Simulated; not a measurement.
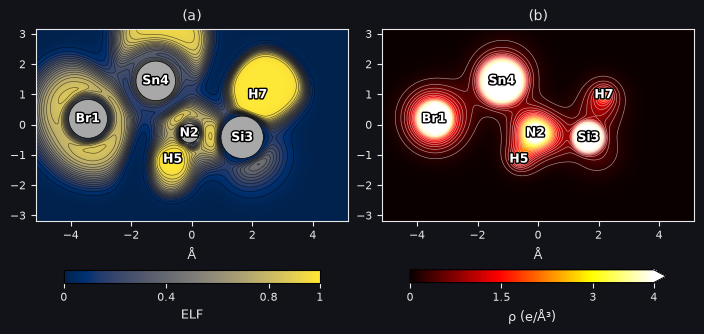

Figure. BrH₄NSiSn (SMILES [SiH3][NH][Sn][Br]). (a) ELF; (b) electron density on the plane of atoms Sn4, N2 and H5. Grey discs cover the atomic cores in the ELF map.

Geometry: r2SCAN-D4/def2-SVP; core potentials replace the inner electrons of Sn.

Theory: isolated molecule in a Gaussian basis; Kohn-Sham density functional theory, functional PBE0.

```xyz
8

Br    2.4230   -2.0092    1.2346
N     0.0998    0.1399    0.0260
Si   -1.1340    1.2563   -0.4960
Sn    0.4503   -0.5288    1.9393
H     0.7328   -0.2386   -0.6825
H    -0.5695    2.4962   -1.1150
H    -1.8964    1.6367    0.7336
H    -2.0827    0.6519   -1.4828
```

### Interpret the plot.

The plane passes through Br, N, Si, Sn and H nuclei. Si–N (1.74 Å): the density is about 1.1 e/Å³ at the midpoint; the ELF peaks at about 0.90 between the atoms; a shared but strongly polarised pair. Sn–N (2.06 Å): ρ at the midpoint is about 0.73 e/Å³; the ELF peaks at about 0.85 in the valence shell of N, 0.6 Å from its nucleus, and drops to about 0.15 between the two atoms. Sn–Br (2.57 Å): ρ at the midpoint is about 0.47 e/Å³; the ELF peaks at about 0.75 in the valence shell of Br, 1.0 Å from its nucleus, and drops to about 0.15 between the two atoms. N–H (1.02 Å): the density is about 2.8 e/Å³ at the midpoint; the ELF climbs to about 1 towards the hydrogen, as it does in any bond to H (a covalent bond by its length). Si–H (1.50 Å): ρ at the midpoint is about 0.8 e/Å³; the ELF climbs to about 1 towards the hydrogen. The ELF also peaks beside Br1, away from the bonds: lone-pair regions.

The run behind this (8 atoms in its input) took 16 s of wall time on 2 threads of Arm Neoverse V1. Command: `dft run input.yaml --threads 2 --pin off --max-ram 4350MiB --events-out events.jsonl --progress --plain --runs-dir runs`. The host was shared with other jobs. The program was a development build.
